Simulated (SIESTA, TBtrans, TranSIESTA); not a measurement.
# Al(111) with the stacking steps -: electron transport, first of a series, part 4 of 4

Aim: the trend of the conductance over a series that starts from Al(111) with the stacking steps -. The current runs along the third cell vector; the first and last atoms are layers of the leads.

SIESTA 5.4.2, TranSIESTA 5.4.2 and TBtrans 5.4.2; PBE, numerical atomic orbitals (DZP), PseudoDojo norm-conserving files converted to PSML; Green functions with half-infinite leads (the session's first sound run).

So far, conductance (G₀): step 4 (transmission at zero bias, 14 atoms, case reversed stacking …) 1.16; step 8 (15 atoms, case reversed stacking steps 3) 1.04; step 10 (17 atoms, case reversed stacking steps 4) 1.05; step 12 (19 atoms, case reversed stacking steps 5) 1.07; step 14 (20 atoms, case reversed stacking steps 7) 1.04.

**16. Transmission at zero bias, 22 atoms, case reversed stacking steps 8**

This step: PBE, numerical atomic orbitals (DZP), PseudoDojo norm-conserving files converted to PSML; open system by non-equilibrium Green functions (TBtrans 5.4.2).

Input file TBT.fdf:

```
TS.Voltage 0 eV
%block TBT.k
  18 0 0 0.0
  0 18 0 0.0
  0 0 1 0.0
%endblock TBT.k
%block TBT.Contour.line
  from -1.02 eV to 1.02 eV
  delta 0.04 eV
  method mid-rule
%endblock TBT.Contour.line
TBT.T.Bulk true
TBT.DOS.Gf true
TBT.T.Eig 0
TBT.Elecs.Eta 0.0001 eV
%include DEV.fdf
```

Command:

```
$ OMP_NUM_THREADS=1 mpirun -n 4 tbtrans TBT.fdf > s6.tbt0.out
```

The log of the run:

```text
[set-up: chosen lines alone; mixer, timer, moment and ruler lines and repeats of a warning are left out throughout]
                           *  WELCOME TO TBtrans  *
reinit: Reading from file TBT.fdf
reinit: System Label: DEV
tbt: Number of transport k-points = 164
tbt: Electronic temperature (reference)             =  300.0000 K
tbt: No applied bias
tbt:           >> Electrodes <<
tbt: >> Left
tbt:   Chemical shift                               =    0.000000 eV
tbt:   Electronic temperature                       =  300.000000 K
[...]
Overlap          :  S(37,6368)|@R=2 =   0.00
 Right principal cell is extending out with 384 elements:
    Atom 1 connects with atom 3
    Orbital 11 connects with orbital 37
    Hamiltonian value: |H(11,9826)|@R=-2 =  0.108E-06 eV
    Overlap          :  S(11,9826)|@R=-2 =   0.00
Region (16): [A]-device
  [ 4 -- 19 ]
  [ 1 -- 3 ]
  [ 4 -- 7 ]
  [ 20 -- 22 ]
  [ 16 -- 19 ]
Region (5): [TRI] device region
tbt: [memory] sum of electrode and sparse: 15.143 MB
tbt: Estimated file size of DEV.TBT.nc: 9.232 MB
[...]
Currents (ensure entire Fermi function window):
Left -> Right, V [V] / I [A]:  0.00000     V /  0.00000     A
Left -> Right, V [V] / P [W]:  0.00000     V /  0.00000     W
```

Wall time 35 s (4 MPI ranks of Arm Neoverse V1, shared host); peak memory 0.22 GiB.

One spin. Table of transmission by energy, zero at the Fermi level:

| energy (eV) | transmission |
| --- | --- |
| -1.000 | 0.795 |
| -0.880 | 0.940 |
| -0.760 | 0.962 |
| -0.680 | 1.01 |
| -0.640 | 0.971 |
| -0.520 | 1.01 |
| -0.400 | 1.01 |
| -0.360 | 1.03 |
| -0.280 | 0.998 |
| -0.160 | 1.03 |
| -0.040 | 1.06 |
| 0.000 | 1.02 |
| 0.040 | 1.03 |
| 0.160 | 1.19 |
| 0.280 | 1.14 |
| 0.400 | 1.11 |
| 0.520 | 1.22 |
| 0.600 | 1.29 |
| 0.640 | 1.26 |
| 0.760 | 1.23 |
| 0.880 | 1.22 |
| 1.000 | 1.21 |

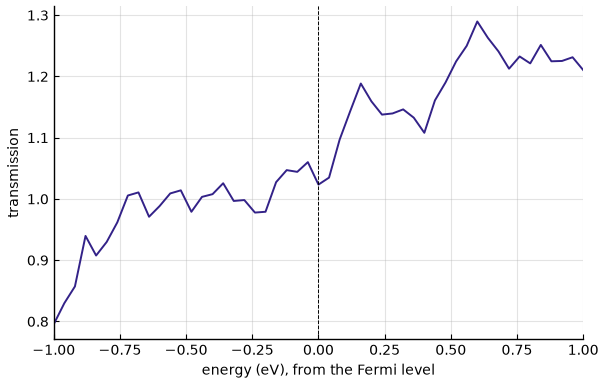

Transmission, plotted against energy.

The conductance is 1.04 G0, 10 % under that of the case reversed stacking steps 1. Per area that is a resistance of 8.7e-4 Ω µm², or 0.188 fΩ m² once the contact resistance of the lead's 1.330 channels (thermal mean) is taken off.

**17. Comparing the runs**

Results by setting:

| case | conductance (G₀) |
| --- | --- |
| reversed stacking steps 1 | 1.164 |
| reversed stacking steps 2 | 1.181 |
| reversed stacking steps 3 | 1.036 |
| reversed stacking steps 4 | 1.050 |
| reversed stacking steps 5 | 1.066 |
| reversed stacking steps 7 | 1.035 |
| reversed stacking steps 8 | 1.044 |

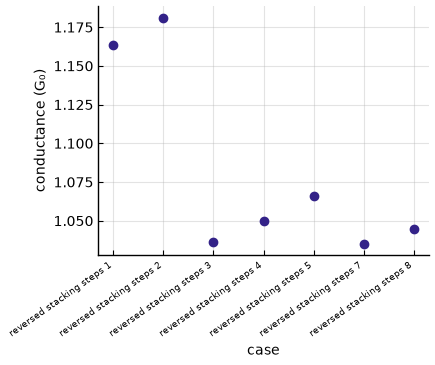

The series as plots.

The runs together. The transmission by energy, zero at the Fermi level:

| energy (eV) | reversed stacking steps 1 | reversed stacking steps 2 | reversed stacking steps 3 | reversed stacking steps 5 | reversed stacking steps 7 | reversed stacking steps 8 |
| --- | --- | --- | --- | --- | --- | --- |
| -1.000 | 1.08 | 1.06 | 0.957 | 0.862 | 0.880 | 0.795 |
| -0.800 | 1.12 | 1.12 | 1.01 | 0.951 | 0.922 | 0.930 |
| -0.760 | 1.13 | 1.12 | 1.04 | 1.01 | 0.967 | 0.962 |
| -0.680 | 1.15 | 1.12 | 1.04 | 0.981 | 1.02 | 1.01 |
| -0.600 | 1.13 | 1.08 | 1 | 0.967 | 0.971 | 0.988 |
| -0.400 | 1.15 | 1.10 | 0.987 | 0.992 | 0.987 | 1.01 |
| -0.200 | 1.11 | 1.10 | 0.990 | 0.979 | 1.03 | 0.979 |
| -0.120 | 1.15 | 1.17 | 1.08 | 1.04 | 1.03 | 1.05 |
| 0.000 | 1.15 | 1.17 | 1.01 | 1.06 | 1.03 | 1.02 |
| 0.200 | 1.22 | 1.21 | 1.10 | 1.12 | 1.14 | 1.16 |
| 0.360 | 1.27 | 1.26 | 1.17 | 1.15 | 1.18 | 1.13 |
| 0.400 | 1.24 | 1.25 | 1.17 | 1.13 | 1.13 | 1.11 |
| 0.560 | 1.30 | 1.33 | 1.20 | 1.25 | 1.20 | 1.25 |
| 0.600 | 1.30 | 1.32 | 1.21 | 1.25 | 1.22 | 1.29 |
| 0.800 | 1.32 | 1.30 | 1.22 | 1.26 | 1.26 | 1.22 |
| 0.840 | 1.36 | 1.32 | 1.23 | 1.27 | 1.25 | 1.25 |
| 0.880 | 1.36 | 1.34 | 1.24 | 1.26 | 1.22 | 1.22 |
| 1.000 | 1.32 | 1.33 | 1.21 | 1.21 | 1.18 | 1.21 |

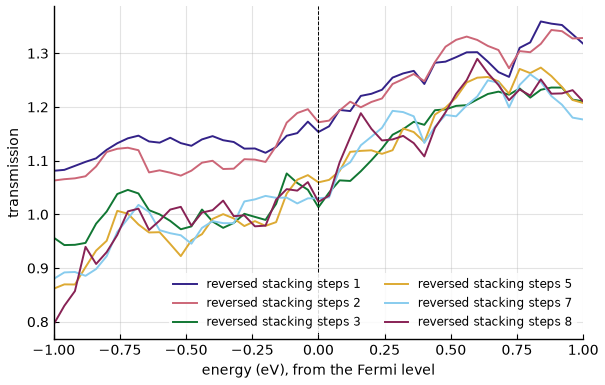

Transmission, plotted against energy.

**18. Trend over the series**

This step: conductance over a series of junctions (SIESTA post-processed).

The members are gathered to read the trend.

Table of conductance by reversed stacking steps:

| reversed stacking steps | conductance (G0 = 2e²/h, a cell) |
| --- | --- |
| 1.00 | 1.16 |
| 2.00 | 1.18 |
| 3.00 | 1.04 |
| 4.00 | 1.05 |
| 5.00 | 1.07 |
| 7.00 | 1.04 |
| 8.00 | 1.04 |

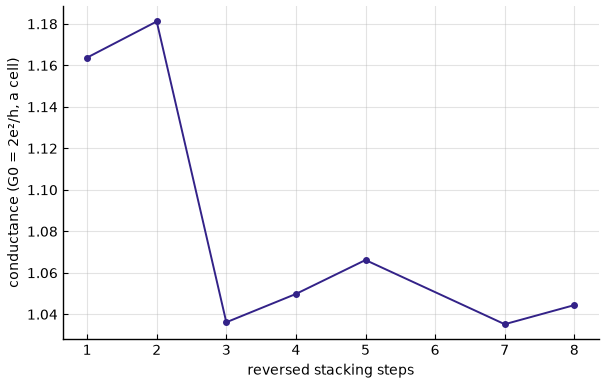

Conductance, plotted against reversed stacking steps.

**19. What came out**

```
conductance, reversed stacking steps 1 : 1.16 G₀
conductance, reversed stacking steps 8 : 1.04 G₀
```

The conductance goes from 1.16 to 1.04 G0 as the reversed stacking steps goes from 1 to 8, not monotonically: its largest value, 1.18 G0, lies at 2 and its least, 1.04 G0, at 7. In the case reversed stacking steps 1 the junction passes 87 % of what the lead's channels allow, close to ballistic. The geometry stands as built, unrelaxed. The transverse mesh and the energy step were not refined, so the conductance is not shown to be converged. TranSIESTA warns that the electrodes have fewer than the 20 k-points along the current that it recommends. Of the session's 25 records, 9 are not shown: repeated electrode runs and relaxations, cycles of the same form as earlier ones, some side tests of settings, or summaries that rest on unsound runs.

[Logs are printed without paths, hosts, clocks, repeated set-up lines and the standing remarks that a program may print on its own settings, such as how far it seeks lower states.]

[Hosts, paths, dates, database ids (printed as entryN), source tags and the programs' standing remarks are cut or masked in the printed files.]

[The hand estimate by Mott's formula is printed only where it lies within 25 % of the full integral.]
